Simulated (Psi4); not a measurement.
## Energy and gradient calculation, with input and output: C$_{3}$O$_{2}$

The run: energy and gradient calculation of C$_{3}$O$_{2}$, SMILES O=C=C=C=O. Method and program: PBE/aug-cc-pVDZ, RKS (Psi4 1.11).

The geometry comes from this level: PBE0-D4/def2-TZVP.

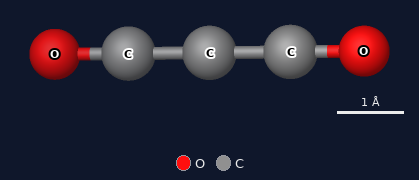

Fig. 1: The structure as given in the input (ball-and-stick view, seen at a tilt).

The input (c3o2.inp):
```
memory 1600 MB

molecule mol {
  0 1
  O      0.309400    -2.066800     1.252900
  C      0.166300    -1.090000     0.652600
  C      0.008600    -0.014800    -0.008100
  C     -0.146600     1.060500    -0.669200
  O     -0.287900     2.037500    -1.269700
  symmetry c1
}

set {
  basis aug-cc-pVDZ
  reference rks
  scf_type df
}

E, wfn = gradient("pbe", return_wfn=True)
print_variables()
```

Hardware: 1 thread of INTEL XEON PLATINUM @ 2.10GHz (Emerald Rapids), 24 GiB of memory available, shared host.

Launch command:
```bash
psi4 c3o2.inp c3o2.out -n 1
```

Output:
```
Psi4 1.11 release

gradient() will perform analytic gradient computation.

   => Loading Basis Set <=

    Name: AUG-CC-PVDZ
    Role: ORBITAL
    Keyword: BASIS

         ---------------------------------------------------------
                                   SCF
                              RKS Reference
                        1 Threads,   1525 MiB Core
         ---------------------------------------------------------

  ==> Geometry <==

    Molecular point group: c1
    Full point group: C1

    Geometry (in Angstrom), charge = 0, multiplicity = 1:

       Center              X                  Y                   Z               Mass
    ------------   -----------------  -----------------  -----------------  -----------------
         O            0.299347163098    -2.052088226055     1.261211751507    15.994914619570
         C            0.156247163098    -1.075288226055     0.660911751507    12.000000000000
         C           -0.001452836902    -0.000088226055     0.000211751507    12.000000000000
         C           -0.156652836902     1.075211773945    -0.660888248493    12.000000000000
         O           -0.297952836902     2.052211773945    -1.261388248493    15.994914619570

  Running in c1 symmetry.

  Rotational constants: A = 392703.63282  B =      0.07417  C =      0.07417 [cm^-1]
  Rotational constants: A = 11772958734.74081  B =   2223.56905  C =   2223.56863 [MHz]
  Nuclear repulsion =  123.055122810583683

  Charge       = 0
  Multiplicity = 1
  Electrons    = 34
  Nalpha       = 17
  Nbeta        = 17

  ==> Algorithm <==

  SCF Algorithm Type is DF.
  DIIS enabled.
  MOM disabled.
  Fractional occupation disabled.
  Guess Type is SAD.
  Energy threshold   = 1.00e-08
  Density threshold  = 1.00e-08
  Integral threshold = 1.00e-12

  ==> Primary Basis <==

  Basis Set: AUG-CC-PVDZ
    Blend: AUG-CC-PVDZ
    Number of shells: 45
    Number of basis functions: 115
    Number of Cartesian functions: 125
    Spherical Harmonics?: true
    Max angular momentum: 2

  ==> DFT Potential <==

   => LibXC <=

    Version 7.1.2

   => Composite Functional: PBE <=

    PBE GGA Exchange-Correlation Functional

    Deriv               =              1
    GGA                 =           TRUE
    Meta                =          FALSE

    Exchange Hybrid     =          FALSE
    MP2 Hybrid          =          FALSE

   => Exchange Functionals <=

    1.0000     XC_GGA_X_PBE

   => Correlation Functionals <=

    1.0000     XC_GGA_C_PBE

   => LibXC Density Thresholds  <==

    XC_GGA_C_PBE:  1.00E-12
    XC_GGA_X_PBE:  1.00E-15

   => Molecular Quadrature <=

    Radial Scheme          =       TREUTLER
    Pruning Scheme         =           NONE
    Nuclear Scheme         =       TREUTLER

    Blocking Scheme        =         OCTREE
    BS radius alpha        =              1
    Pruning alpha          =              1
    Radial Points          =             75
    Spherical Points       =            302
    Total Points           =         109863
    Total Blocks           =            901
    Max Points             =            256
    Max Functions          =            115
    Weights Tolerance      =       1.00E-15

   => Loading Basis Set <=

    Name: (AUG-CC-PVDZ AUX)
    Role: JKFIT
    Keyword: DF_BASIS_SCF

  ==> Integral Setup <==

  DFHelper Memory: AOs need 0.045 GiB; user supplied 0.790 GiB.
  SCF_SUBTYPE=INCORE selected. In-core MEM_DF algorithm will be used.
  Using in-core AOs.

  ==> MemDFJK: Density-Fitted J/K Matrices <==

    J tasked:                   Yes
    K tasked:                    No
    wK tasked:                   No
    Memory [MiB]:               809
    Algorithm:                 Core
    Schwarz Cutoff:           1E-12
    Mask sparsity (%):       1.5123
    Fitting Condition:        1E-10

   => Auxiliary Basis Set <=

  Basis Set: (AUG-CC-PVDZ AUX)
    Blend: AUG-CC-PVDZ-JKFIT
    Number of shells: 140
    Number of basis functions: 430
    Number of Cartesian functions: 505
    Spherical Harmonics?: true
    Max angular momentum: 3

  Cached 100.0% of DFT collocation blocks in 0.327 [GiB].

  Minimum eigenvalue in the overlap matrix is 3.9441024880E-05.
  Reciprocal condition number of the overlap matrix is 5.5027757817E-06.
    Using symmetric orthogonalization.

  ==> Pre-Iterations <==

  SCF Guess: Superposition of Atomic Densities via on-the-fly atomic UHF (no occupation information).

   -------------------------
    Irrep   Nso     Nmo
   -------------------------
     A        115     115
   -------------------------
    Total     115     115
   -------------------------

  ==> Iterations <==

                           Total Energy        Delta E     RMS |[F,P]|

   @DF-RKS iter SAD:  -263.97780025681857   -2.63978e+02   0.00000e+00
   @DF-RKS iter   1:  -264.17146748667358   -1.93667e-01   6.74199e-03 DIIS/ADIIS
   @DF-RKS iter   2:  -264.00948780095649    1.61980e-01   7.72182e-03 DIIS/ADIIS
   @DF-RKS iter   3:  -264.43617183990870   -4.26684e-01   2.83732e-03 DIIS/ADIIS
   @DF-RKS iter   4:  -264.47492565338786   -3.87538e-02   1.20058e-03 DIIS/ADIIS
   @DF-RKS iter   5:  -264.48099715920182   -6.07151e-03   4.23638e-04 DIIS/ADIIS
   @DF-RKS iter   6:  -264.48205325051094   -1.05609e-03   2.37834e-05 DIIS
   @DF-RKS iter   7:  -264.48205674751136   -3.49700e-06   4.71417e-06 DIIS
   @DF-RKS iter   8:  -264.48205673072113    1.67902e-08   4.43550e-06 DIIS
   @DF-RKS iter   9:  -264.48205687517799   -1.44457e-07   4.68639e-08 DIIS
   @DF-RKS iter  10:  -264.48205687519169   -1.36993e-11   1.55601e-08 DIIS
   @DF-RKS iter  11:  -264.48205687519209   -3.97904e-13   1.09775e-08 DIIS
   @DF-RKS iter  12:  -264.48205687519322   -1.13687e-12   1.32194e-09 DIIS
  Energy and wave function converged.

  ==> Post-Iterations <==

   Electrons on quadrature grid:
      Ntotal   =   33.9999997991 ; deviation = -2.009e-07

    Orbital Energies [Eh]
    ---------------------

    Doubly Occupied:

       1A    -18.854916     2A    -18.854901     3A    -10.041060
       4A    -10.040988     5A     -9.937153     6A     -1.058020
       7A     -1.057482     8A     -0.757923     9A     -0.644801
      10A     -0.479875    11A     -0.473191    12A     -0.443021
      13A     -0.443021    14A     -0.419258    15A     -0.419258
      16A     -0.265158    17A     -0.265158

    Virtual:

      18A     -0.097776    19A     -0.097776    20A     -0.016899
      21A      0.011704    22A      0.031320    23A      0.031320
      24A      0.050141    25A      0.076496    26A      0.076496
      27A      0.102686    28A      0.109497    29A      0.109522
      30A      0.111793    31A      0.126819    32A      0.126820
      33A      0.131202    34A      0.178064    35A      0.209588
      36A      0.216455    37A      0.216455    38A      0.218310
      39A      0.218310    40A      0.223512    41A      0.223512
      42A      0.255211    43A      0.268549    44A      0.301767
      45A      0.322502    46A      0.322503    47A      0.364327
      48A      0.464988    49A      0.479301    50A      0.479301
      51A      0.496460    52A      0.496460    53A      0.563697
      54A      0.563697    55A      0.572554    56A      0.582174
      57A      0.582235    58A      0.584233    59A      0.661333
      60A      0.661333    61A      0.719230    62A      0.721005
      63A      0.795688    64A      0.824768    65A      0.824771
      66A      0.876588    67A      0.876588    68A      0.939884
      69A      0.939885    70A      0.986371    71A      0.990452
      72A      0.990452    73A      1.096564    74A      1.096565
      75A      1.137932    76A      1.180272    77A      1.203917
      78A      1.203917    79A      1.232686    80A      1.264739
      81A      1.264746    82A      1.318216    83A      1.318216
      84A      1.418458    85A      1.472677    86A      1.472678
      87A      1.497446    88A      1.497446    89A      1.573374
      90A      1.573374    91A      1.611087    92A      1.611090
      93A      1.829187    94A      1.844690    95A      1.886933
      96A      1.886938    97A      2.174466    98A      2.254129
      99A      2.457549   100A      2.457551   101A      2.482218
     102A      2.584696   103A      3.114441   104A      3.114444
     105A      3.175448   106A      3.175451   107A      3.180327
     108A      3.199335   109A      3.271041   110A      3.271045
     111A      3.463273   112A      3.548153   113A      3.548153
     114A      3.662196   115A      3.720318

    Final Occupation by Irrep:
              A
    DOCC [    17 ]
    NA   [    17 ]
    NB   [    17 ]

  @DF-RKS Final Energy:  -264.48205687519322

   => Energetics <=

    Nuclear Repulsion Energy =            123.0551228105836827
    One-Electron Energy =                -602.5170403742406506
    Two-Electron Energy =                 248.0511331060884004
    DFT Exchange-Correlation Energy =     -33.0712724176246269
    Empirical Dispersion Energy =           0.0000000000000000
    VV10 Nonlocal Energy =                  0.0000000000000000
    Total Energy =                       -264.4820568751932228

Computation Completed

Properties will be evaluated at   0.000000,   0.000000,   0.000000 [a0]

Properties computed using the SCF density matrix

 Multipole Moments:

 ------------------------------------------------------------------------------------
     Multipole            Electronic (a.u.)      Nuclear  (a.u.)        Total (a.u.)
 ------------------------------------------------------------------------------------

 L = 1.  Multiply by 2.5417464519 to convert [e a0] to [Debye]
 Dipole X            :          0.0000424            0.0000067            0.0000491
 Dipole Y            :         -0.0002152            0.0000006           -0.0002146
 Dipole Z            :          0.0000654           -0.0000008            0.0000646
 Magnitude           :                                                    0.0002295

 ------------------------------------------------------------------------------------

	total time  =          5 seconds =       0.08 minutes

         ------------------------------------------------------------
                                   SCF GRAD
         ------------------------------------------------------------

  ==> Geometry <==

    Molecular point group: c1
    Full point group: C1

    Geometry (in Angstrom), charge = 0, multiplicity = 1:

       Center              X                  Y                   Z               Mass
    ------------   -----------------  -----------------  -----------------  -----------------
         O            0.299347163098    -2.052088226055     1.261211751507    15.994914619570
         C            0.156247163098    -1.075288226055     0.660911751507    12.000000000000
         C           -0.001452836902    -0.000088226055     0.000211751507    12.000000000000
         C           -0.156652836902     1.075211773945    -0.660888248493    12.000000000000
         O           -0.297952836902     2.052211773945    -1.261388248493    15.994914619570

  Nuclear repulsion =  123.055122810583683

  ==> Basis Set <==

  Basis Set: AUG-CC-PVDZ
    Blend: AUG-CC-PVDZ
    Number of shells: 45
    Number of basis functions: 115
    Number of Cartesian functions: 125
    Spherical Harmonics?: true
    Max angular momentum: 2

  ==> DFJKGrad: Density-Fitted SCF Gradients <==

    Gradient:                    1
    J tasked:                  Yes
    K tasked:                   No
    wK tasked:                  No
    Integrals threads:           1
    Memory [MiB]:             1144
    Schwarz Cutoff:          1E-12
    Fitting Condition:       1E-10

   => Auxiliary Basis Set <=

  Basis Set: (AUG-CC-PVDZ AUX)
    Blend: AUG-CC-PVDZ-JKFIT
    Number of shells: 140
    Number of basis functions: 430
    Number of Cartesian functions: 505
    Spherical Harmonics?: true
    Max angular momentum: 3

  ==> DFT Potential <==

   => LibXC <=

    Version 7.1.2

   => Composite Functional: PBE <=

    PBE GGA Exchange-Correlation Functional

    Deriv               =              1
    GGA                 =           TRUE
    Meta                =          FALSE

    Exchange Hybrid     =          FALSE
    MP2 Hybrid          =          FALSE

   => Exchange Functionals <=

    1.0000     XC_GGA_X_PBE

   => Correlation Functionals <=

    1.0000     XC_GGA_C_PBE

   => LibXC Density Thresholds  <==

    XC_GGA_C_PBE:  1.00E-12
    XC_GGA_X_PBE:  1.00E-15

   => Molecular Quadrature <=

    Radial Scheme          =       TREUTLER
    Pruning Scheme         =           NONE
    Nuclear Scheme         =       TREUTLER

    Blocking Scheme        =         OCTREE
    BS radius alpha        =              1
    Pruning alpha          =              1
    Radial Points          =             75
    Spherical Points       =            302
    Total Points           =         109863
    Total Blocks           =            901
    Max Points             =            256
    Max Functions          =            115
    Weights Tolerance      =       1.00E-15

  -Total Gradient:
     Atom            X                  Y                   Z
    ------   -----------------  -----------------  -----------------
       1       -0.006062438792     0.041448373234    -0.025471764679
       2        0.002818856272    -0.019358192359     0.011897496919
       3        0.000049100703     0.000017762924    -0.000012015858
       4       -0.002789696928     0.019252854339    -0.011842490749
       5        0.005983929703    -0.041360827269     0.025428804544

	total time  =          1 seconds =       0.02 minutes

  Variable Map:
  ----------------------------------------------------------------------------
  "CURRENT ENERGY"              =>    -264.482056875193
  "CURRENT REFERENCE ENERGY"    =>    -264.482056875193
  "DD SOLVATION ENERGY"         =>       0.000000000000
  "DFT FUNCTIONAL TOTAL ENERGY" =>    -264.482056875193
  "DFT TOTAL ENERGY"            =>    -264.482056875193
  "DFT VV10 ENERGY"             =>       0.000000000000
  "DFT XC ENERGY"               =>     -33.071272417625
  "GRID ELECTRONS ALPHA"        =>      16.999999899531
  "GRID ELECTRONS BETA"         =>      16.999999899531
  "GRID ELECTRONS TOTAL"        =>      33.999999799063
  "NUCLEAR REPULSION ENERGY"    =>     123.055122810584
  "ONE-ELECTRON ENERGY"         =>    -602.517040374241
  "PCM POLARIZATION ENERGY"     =>       0.000000000000
  "PE ENERGY"                   =>       0.000000000000
  "SCF ITERATION ENERGY"        =>    -264.482056875193
  "SCF ITERATIONS"              =>      12.000000000000
  "SCF TOTAL ENERGY"            =>    -264.482056875193
  "TWO-ELECTRON ENERGY"         =>     248.051133106088
  "XC GRID RADIAL POINTS"       =>      75.000000000000
  "XC GRID SPHERICAL POINTS"    =>     302.000000000000
  "XC GRID TOTAL POINTS"        =>  109863.000000000000

  Array Variable Map:
  ----------------------------------------------------------------------------
  "CURRENT DIPOLE"              =>       0.000049097227 ... 0.000064574478 1 by 3
  "CURRENT GRADIENT"            =>      -0.006062438792 ... 0.025428804544 5 by 3
  "DFT TOTAL GRADIENT"          =>      -0.006062438792 ... 0.025428804544 5 by 3
  "SCF DIPOLE"                  =>       0.000049097227 ... 0.000064574478 1 by 3
  "SCF TOTAL ENERGIES"          =>    -263.977800256819 ... -264.482056875193 1 by 13
  "SCF TOTAL GRADIENT"          =>      -0.006062438792 ... 0.025428804544 5 by 3

    Psi4 run time: 0:00:06.40
```

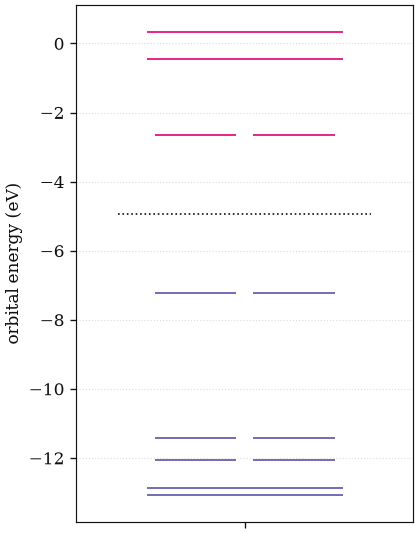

Fig. 2: Orbital energies near the frontier; the dotted line parts filled from empty levels, and levels within 0.02 eV of each other stand side by side. Highest filled −7.22 eV, lowest empty −2.66 eV, 4.56 eV apart.

Key numbers:

```csv
quantity,value
outcome,converged
total energy,−264.482057 hartree
basis functions,115
largest force,2.521 eV/Å
HOMO,−7.22 eV
LUMO,−2.66 eV
dipole moment,0.00 D
wall time,7.5 s
peak memory,0.59 GiB
```
